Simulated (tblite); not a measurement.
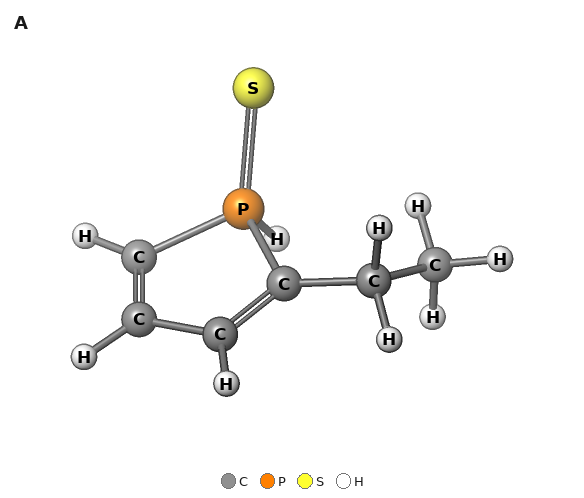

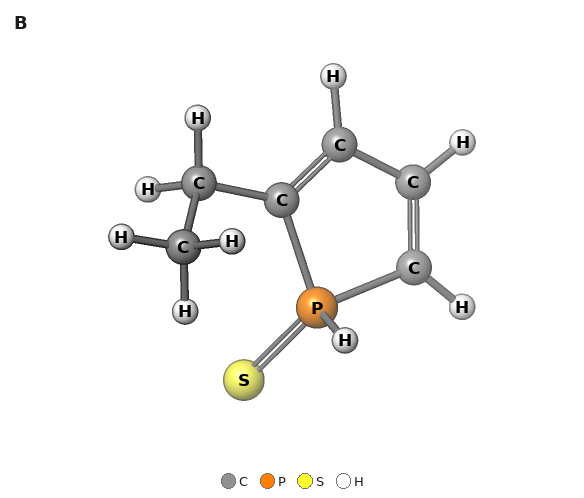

Atoms fade into the background with distance from the viewer. The geometry was computed by an optimisation with GFN2-xTB. A GFN2-xTB frequency run at this geometry shows a minimum.

Question: Can A be turned into B by a rotation alone?

Answer: No. They are enantiomers, mirror images that no rotation superimposes: A is CCC1=CC=C[P@H]1=S (R), B is CCC1=CC=C[P@@H]1=S (S). Their energies are equal.
